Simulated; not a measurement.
# Run report: Mn3WO6, single-point calculation (part 1 of 2)

The run: single-point calculation of Mn3WO6 (R3, 20 atoms in the cell). Method and program: DFT PBE, scalar-relativistic, plane waves, PAW, spin-polarised.

Figures and captions count atoms from 1; the log counts them from 0 in places.

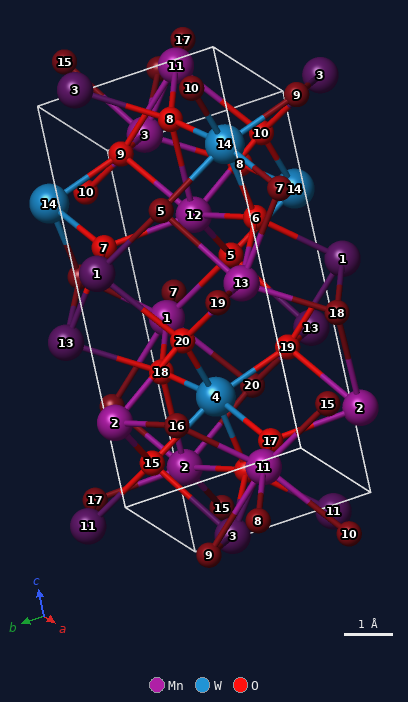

Figure 1. The structure (ball-and-stick view of the reduced cell, seen at an oblique angle; neighbours outside the cell are drawn fainter; atoms are numbered from 1 in the order of the input).

## Input file
```yaml
crystal:
  lattice:
    - [2.6693357524, -1.5411417118, 9.4215854934]
    - [0.0, 3.0822834337, 9.4215854917]
    - [-2.6693357524, -1.5411417118, 9.4215854934]
  atoms:
    - { symbol: Mn, position: [0.178682982, 0.178682982, 0.178682982], spin: 5.0 }
    - { symbol: Mn, position: [0.0646987408, 0.0646987408, 0.0646987408], spin: 5.0 }
    - { symbol: Mn, position: [0.3191152831, 0.3191152831, 0.3191152831], spin: 5.0 }
    - { symbol: W, position: [0.4254863163, 0.4254863163, 0.4254863163] }
    - { symbol: O, position: [0.584604013, -0.1046268517, 0.1558890855] }
    - { symbol: O, position: [-0.1046268517, 0.1558890855, 0.584604013] }
    - { symbol: O, position: [0.1558890855, 0.584604013, -0.1046268517] }
    - { symbol: O, position: [0.6665901984, 0.2816741488, -0.0721144162] }
    - { symbol: O, position: [0.2816741488, -0.0721144162, 0.6665901984] }
    - { symbol: O, position: [-0.0721144162, 0.6665901984, 0.2816741488] }
    - { symbol: Mn, position: [0.678682982, 0.678682982, 0.678682982], spin: -5.0 }
    - { symbol: Mn, position: [0.5646987408, 0.5646987408, 0.5646987408], spin: -5.0 }
    - { symbol: Mn, position: [0.8191152831, 0.8191152831, 0.8191152831], spin: -5.0 }
    - { symbol: W, position: [0.9254863163, 0.9254863163, 0.9254863163] }
    - { symbol: O, position: [1.084604013, 0.3953731483, 0.6558890855] }
    - { symbol: O, position: [0.3953731483, 0.6558890855, 1.084604013] }
    - { symbol: O, position: [0.6558890855, 1.084604013, 0.3953731483] }
    - { symbol: O, position: [1.1665901984, 0.7816741488, 0.4278855838] }
    - { symbol: O, position: [0.7816741488, 0.4278855838, 1.1665901984] }
    - { symbol: O, position: [0.4278855838, 1.1665901984, 0.7816741488] }
basis:
  ecutwfc: 420
  ecutrho_ratio: 4
kpoints:
  mp_grid: { grid: [4, 4, 4] }
hamiltonian:
  xc: pbe
scf:
  occupations: { method: gaussian, width: 0.05 }
  lower_state_search: "off"
output:
  forces: true
  stress: true
  eigenvalues: true
  populations: true
magnetization:
  spin_polarized: true
```

Command:
```bash
dft run input.yaml --threads 8 --pin off --max-ram 22528MiB --backend cpu --events-out ev --progress --plain --runs-dir out
```

## What the program printed
```
basis.fft_grid_basis auto: the FFT boxes are laid along the combinations [[1, 0, -1], [0, 1, -1], [0, 0, 1]] of the cell's own vectors, 5.339, 5.339 and 9.913 Å long. The dense box has 36×36×72 points. Along the cell's own vectors, as sized, it would have 72×72×72, 4.00 times as many. Of the 3 symmetry operations that the crystal satisfies within crystal.symmetry.tolerance (time reversal apart; of a slab, those that keep its plane) the dense box along the cell's own vectors carries 3, and the one as laid loses 2 of those. basis.fft_grid_basis: typed keeps the cell's own vectors: state it where this run's energies or levels are differenced outside the engine with another run's, or held beside a run that keeps those vectors.
Engine: dft, x86_64-unknown-linux-gnu
Pseudopotentials: kind: paw
Pseudopotential: Mn, paw, valence charge 15, recommended cutoff 420 eV (normal), Mn.paw
Pseudopotential: W, paw, valence charge 14, recommended cutoff 420 eV (normal), W.paw
Pseudopotential: O, paw, valence charge 6, recommended cutoff 420 eV (normal), O.paw
Functional definition: PBE
  parameter kappa = 0.804
  parameter beta = 0.06672455060314922
  exchange = pbe_x(kappa = kappa, mu = beta*pi^2/3)
  correlation = pbe_c(beta = beta)
Crystal: 20 atoms, lattice volume = 232.553 Å³
Basis set: ecut = 420 eV, 4525 PW (Γ), FFT grids on a1−a3, a2−a3, a3, exchange–correlation on 72×72×144 points (8 copies of the dense FFT grid, shifted against one another)
Bands: 132, of which v1, the nominal top of the filled ones, is band 95 counted from 1 (94 counted from 0)
Symmetry: 3 space group operations
Space group: R3 (ITA 146), of the structure as read, at distance tolerance 6.1e-5 Å
Magnetic group: BNS 146.12 (UNI 1242), of the structure as read, at distance tolerance 6.1e-5 Å
k-points: 14 of 64 (time reversal used)
Non-local potential: Mn, projectors of the file, l = 0: 3, l = 1: 2, l = 2: 3, l = 3: 1
Non-local potential: W, projectors of the file, l = 0: 3, l = 1: 2, l = 2: 2, l = 3: 1
Non-local potential: O, projectors of the file, l = 0: 2, l = 1: 2, l = 2: 1
PAW form: soft (Blöchl's): semilocal exchange-correlation on the pseudo side does not see the compensation charge
PAW one-centre angular grid: Mn, 590 points (default); XC on 64 Gauss nodes
PAW one-centre angular grid: W, 590 points (default); XC on 64 Gauss nodes
PAW one-centre angular grid: O, 110 points (default); XC on 64 Gauss nodes
Initial density: superposition of atomic densities (chi_scale 0.1, normalization cell, long waves kept (reshape's long-wave potential 0.04 eV rms))
Starting moments: Σ|m| = 30 μB on 6 of 20 sites
Starting magnetic order: antiferromagnet; a translation exchanges its spin sublattices: spin-degenerate at every k-point
Initial wavefunctions: pseudopotential atomic-orbital guess
Functional: x = pbe(κ = 0.804, μ = 0.2195149727645171), c = pbe(β = 0.06672455060314922)
SCF iter   1: F=—  HF=-51014.737899 eV  |F-HF|=—  |Δ(HF+E_count)|=         —  Δρ=2.15e-1 (↑2.15e-1 ↓2.15e-1)  dr2=4.13e2  dr2_m=2.28e1  M=0.000 μB ∫|m|=17.133 μB  β_m=0.30  ethr=3.10e-3  ⟨swp⟩=4.9  Hψ=5781  notcnv=0  defer=131
preconditioner: auto → Kerker (q_TF=auto, 2.638 Å⁻¹)  [metal: Δε(μ)=0.026 eV  Ē_g=11.157 eV  σ=0.050 eV  W_gap=0.27  n_scr=66 (ndim 8)  ℏωp=27.3 eV  f_vac=0.000  D(μ)=15.41/eV (n_scr^D=148)]
spin=Collinear: Kerker preconditioning applied to the charge; magnetization (m = ρ↑ − ρ↓) channel mixes plain (no charge-response kernel on spin).
SCF iter   2: F=—  HF=-50983.825294 eV  |F-HF|=—  |Δ(HF+E_count)|=    3.09e1  Δρ=5.49e-2 (↑5.49e-2 ↓5.49e-2)  dr2=3.54e1  dr2_m=1.35e-1  M=0.000 μB ∫|m|=28.039 μB  β_m=0.30  ethr=3.10e-3  ⟨swp⟩=4.4  Hψ=4038  notcnv=0  defer=392
preconditioner: auto → Resta (q_TF=auto, 2.638 Å⁻¹)  ε∞=6.3  [insulator: Δε(μ)=1.763 eV  Ē_g=11.876 eV  σ=0.050 eV  W_gap=1.00  n_scr=66 (ndim 8)  ℏωp=27.3 eV  f_vac=0.000  D(μ)=0.00/eV (n_scr^D=0)  ε∞_Penn≈6.3]
spin=Collinear: Resta preconditioning applied to the charge; magnetization (m = ρ↑ − ρ↓) channel mixes plain (no charge-response kernel on spin).
SCF iter   3: F=—  HF=-50977.013849 eV  |F-HF|=—  |Δ(HF+E_count)|=    6.81e0  Δρ=2.52e-2 (↑2.52e-2 ↓2.52e-2)  dr2=8.49e0  dr2_m=8.03e-2  M=0.000 μB ∫|m|=27.779 μB  β_m=0.30  ethr=3.10e-3  ⟨swp⟩=4.0  Hψ=3197  notcnv=0  defer=413
SCF iter   4: F=—  HF=-50975.820840 eV  |F-HF|=—  |Δ(HF+E_count)|=    1.19e0  Δρ=1.57e-2 (↑1.57e-2 ↓1.57e-2)  dr2=1.40e0  dr2_m=6.96e-2  M=0.000 μB ∫|m|=27.502 μB  β_m=0.30  ethr=3.10e-3  ⟨swp⟩=4.2  Hψ=3042  notcnv=0  defer=441
SCF iter   5: F=—  HF=-50976.053621 eV  |F-HF|=—  |Δ(HF+E_count)|=   2.33e-1  Δρ=1.09e-2 (↑1.09e-2 ↓1.09e-2)  dr2=1.25e0  dr2_m=2.02e-2  M=0.000 μB ∫|m|=27.761 μB  β_m=0.30  ethr=7.39e-4  ⟨swp⟩=3.4  Hψ=2476  notcnv=0  defer=441
Mixer restart at iter 5: flushing history
spin-set hold released at iteration 5 (the charge has settled, or the pull on large starting moments outlasts its swing): the magnetisation degrees of freedom join the quasi-Newton model from the next iteration; the mixer history was flushed
SCF iter   6: F=—  HF=-50975.925564 eV  |F-HF|=—  |Δ(HF+E_count)|=   1.28e-1  Δρ=5.62e-3 (↑5.62e-3 ↓5.62e-3)  dr2=2.34e-1  dr2_m=1.60e-2  M=0.000 μB ∫|m|=27.688 μB  β_m=0.41  ethr=6.59e-4  ⟨swp⟩=2.2  Hψ=2213  notcnv=0  defer=439
SCF iter   7: F=—  HF=-50975.972443 eV  |F-HF|=—  |Δ(HF+E_count)|=   4.69e-2  Δρ=3.31e-3 (↑3.31e-3 ↓3.31e-3)  dr2=6.44e-2  dr2_m=6.21e-3  M=0.000 μB ∫|m|=27.669 μB  β_m=0.70  ethr=1.23e-4  ⟨swp⟩=3.0  Hψ=2228  notcnv=0  defer=439
SCF iter   8: F=—  HF=-50976.005820 eV  |F-HF|=—  |Δ(HF+E_count)|=   3.34e-2  Δρ=1.01e-3 (↑1.01e-3 ↓1.01e-3)  dr2=8.55e-3  dr2_m=3.17e-4  M=0.000 μB ∫|m|=27.702 μB  β_m=0.66  ethr=3.39e-5  ⟨swp⟩=2.0  Hψ=2496  notcnv=0  defer=439
SCF iter   9: F=—  HF=-50976.005690 eV  |F-HF|=—  |Δ(HF+E_count)|=   1.30e-4  Δρ=4.02e-4 (↑4.02e-4 ↓4.02e-4)  dr2=1.49e-3  dr2_m=2.38e-5  M=0.000 μB ∫|m|=27.692 μB  β_m=0.72  ethr=4.50e-6  ⟨swp⟩=2.0  Hψ=2614  notcnv=0  defer=439
SCF iter  10: F=—  HF=-50976.006542 eV  |F-HF|=—  |Δ(HF+E_count)|=   8.52e-4  Δρ=1.79e-4 (↑1.79e-4 ↓1.79e-4)  dr2=3.66e-4  dr2_m=8.38e-6  M=0.000 μB ∫|m|=27.693 μB  β_m=0.85  ethr=7.84e-7  ⟨swp⟩=2.0  Hψ=2711  notcnv=0  defer=439
SCF iter  11: F=—  HF=-50976.006771 eV  |F-HF|=—  |Δ(HF+E_count)|=   2.29e-4  Δρ=1.21e-4 (↑1.21e-4 ↓1.21e-4)  dr2=1.35e-4  dr2_m=4.82e-6  M=0.000 μB ∫|m|=27.693 μB  β_m=0.75  ethr=1.93e-7  ⟨swp⟩=2.0  Hψ=2417  notcnv=0  defer=439
SCF iter  12: F=—  HF=-50976.006754 eV  |F-HF|=—  |Δ(HF+E_count)|=   1.64e-5  Δρ=6.92e-5 (↑6.92e-5 ↓6.92e-5)  dr2=3.13e-5  dr2_m=2.48e-6  M=0.000 μB ∫|m|=27.693 μB  β_m=0.63  ethr=7.09e-8  ⟨swp⟩=2.0  Hψ=2585  notcnv=0  defer=439
SCF iter  13: F=—  HF=-50976.007234 eV  |F-HF|=—  |Δ(HF+E_count)|=   4.80e-4  Δρ=2.28e-5 (↑2.28e-5 ↓2.28e-5)  dr2=4.16e-6  dr2_m=2.15e-7  M=0.000 μB ∫|m|=27.693 μB  β_m=0.81  ethr=1.65e-8  ⟨swp⟩=2.0  Hψ=2882  notcnv=0  defer=439
SCF iter  14: F=—  HF=-50976.007235 eV  |F-HF|=—  |Δ(HF+E_count)|=   1.32e-6  Δρ=1.19e-5 (↑1.19e-5 ↓1.19e-5)  dr2=1.15e-6  dr2_m=3.97e-8  M=0.000 μB ∫|m|=27.693 μB  β_m=0.74  ethr=2.19e-9  ⟨swp⟩=2.0  Hψ=2117  notcnv=0  defer=439
SCF iter  15: F=—  HF=-50976.007235 eV  |F-HF|=—  |Δ(HF+E_count)|=   7.09e-8  Δρ=3.78e-6 (↑3.78e-6 ↓3.78e-6)  dr2=1.27e-7  dr2_m=2.48e-9  M=0.000 μB ∫|m|=27.693 μB  β_m=0.69  ethr=6.03e-10  ⟨swp⟩=2.0  Hψ=2417  notcnv=0  defer=439
SCF iter  16: F=-50976.007235 eV  HF=-50976.007235 eV  |F-HF|=8.90e-9  |Δ(HF+E_count)|=   2.42e-8  Δρ=1.81e-6 (↑1.81e-6 ↓1.81e-6)  dr2=2.75e-8  dr2_m=1.45e-9  M=0.000 μB ∫|m|=27.693 μB  ethr=5.26e-11  ⟨swp⟩=11.0  Hψ=9151  notcnv=0
SCF 1 converged in 16 iterations: F = -50976.007235 eV  dr2 = 2.75e-8
  greatest PAW one-centre occupation: 1.004 electrons in one spin orbital (limit 2), on the Mn atom at site 11 (counted from 0), in its partial waves of l = 1
```

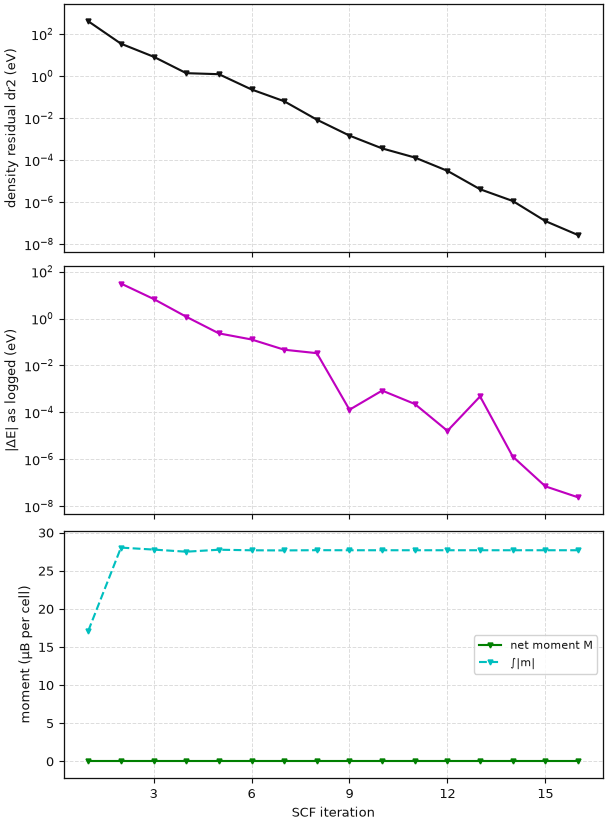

Figure 2. Convergence of the self-consistent field: density residual dr2, size of the energy change and magnetic moment against the SCF iteration. The residual falls at every step. The net moment stays at 0.0 μB per cell.

```
SCF converged after 16 iterations
Magnetization: 0.0000 μB (95.0000 up, 95.0000 down)
Absolute magnetization: 27.7041 μB (∫|ρ↑−ρ↓|, with the PAW one-centre terms)
Spin contamination: 14.5526 ħ² per cell (⟨S²⟩ above its minimum at these occupations)
Per-site moments (μB) at R_I (Å): [(3.8925318076759776, 0.8589948235936903), (3.914338812453784, 0.848430156551245), (3.969355192103383, 0.8726800413161971), (-0.01944449619457231, 0.7824709467497567), (-0.03183372533976248, 0.8338274186014809), (-0.0318337253397603, 0.8338274186014807), (-0.03183372533976123, 0.8338274186014812), (-0.01640329159619715, 0.7824709467497577), (-0.016403291596196263, 0.7824709467497568), (-0.016403291596197328, 0.7824709467497577), (-3.8925318076759754, 0.8589948235936906), (-3.9143388124537846, 0.8484301565512453), (-3.969355192103385, 0.8726800413161978), (0.019444496194572097, 0.7824709467497568), (0.03183372533976231, 0.8338274186014809), (0.03183372533975917, 0.8338274186014812), (0.03183372533976127, 0.8338274186014812), (0.016403291596196884, 0.7824709467497569), (0.016403291596196086, 0.7824709467497567), (0.0164032915961981, 0.7824709467497569)]
Free energy (F): -50976.007235 eV
Harris-Foulkes:  -50976.007235 eV  (|F-HF|=8.90e-9)
Internal energy: -50976.007235 eV  (E = F + TS)
E sigma→0 (E₀):  -50976.007235 eV
Fermi energy:    11.698123 eV
--- Per-component energies (eV) ---
  E_band       = -2143.514556
  E_kinetic    = 4780.314930
  E_local      = -18695.816156  (includes V_loc(G=0)·N_el)
  E_nonlocal   = 2093.381186
  E_hartree    = 7329.325867
  E_xc         = -2077.434356
  E_vxc        = -2447.921080  (∫ρ·V_xc dr)
  E_paw        = -26863.212519  (= ΣΔE_a)
  E_vpaw       = -2532.145785  (= ΣTr[D̂ρ^β])
  E_aug_tail   = 0.029019  (compensation charges beyond the density's cutoff)
  E_ewald      = -17542.595206
  E_smearing   = -0.000000  (= −TS)
  E_closure    = -0.000000  (closes the sum)
  Σ components = -50976.007235   (vs F -50976.007235, Δ=0.00e0)
--- Forces (eV/Å), atoms counted from 1 ---
  atom   1  Mn    -0.00000000     0.00000000     0.21775591
  atom   2  Mn     0.00000000    -0.00000000    -0.04174788
  atom   3  Mn    -0.00000000     0.00000000     0.11747216
  atom   4  W     -0.00000000     0.00000000     0.02622313
  atom   5  O     -0.17540496     0.01099472    -0.08417455
  atom   6  O      0.09722419     0.14640779    -0.08417455
  atom   7  O      0.07818077    -0.15740251    -0.08417455
  atom   8  O     -0.07455336    -0.00412836    -0.02240318
  atom   9  O      0.03370142     0.06662929    -0.02240318
  atom  10  O      0.04085195    -0.06250093    -0.02240318
  atom  11  Mn    -0.00000000     0.00000000     0.21775591
  atom  12  Mn     0.00000000    -0.00000000    -0.04174788
  atom  13  Mn    -0.00000000     0.00000000     0.11747216
  atom  14  W      0.00000000     0.00000000     0.02622313
  atom  15  O     -0.17540496     0.01099472    -0.08417455
  atom  16  O      0.09722419     0.14640779    -0.08417455
  atom  17  O      0.07818077    -0.15740251    -0.08417455
  atom  18  O     -0.07455336    -0.00412836    -0.02240318
  atom  19  O      0.03370142     0.06662929    -0.02240318
  atom  20  O      0.04085195    -0.06250093    -0.02240318
  max |Σ_I F_I| component: 5.98e-5 eV/Å
--- Stress (GPa, compression-positive) ---
       -2.689925       0.000000       0.000000
       -0.000000      -2.689925       0.000000
        0.000000       0.000000      -0.582805
  P = ⅓ Tr σ = -1.9876 GPa (-19.876 kbar)
--- Band table (eV; the first three rows and the last of 28) ---
```

Cost: the PBE single point behind this (20 atoms in its input) took 8.9 s of wall time on 8 threads of Intel Xeon Platinum 8488C (Sapphire Rapids), with a peak memory of 1.7 GiB. The host was shared, and the program was a development build.
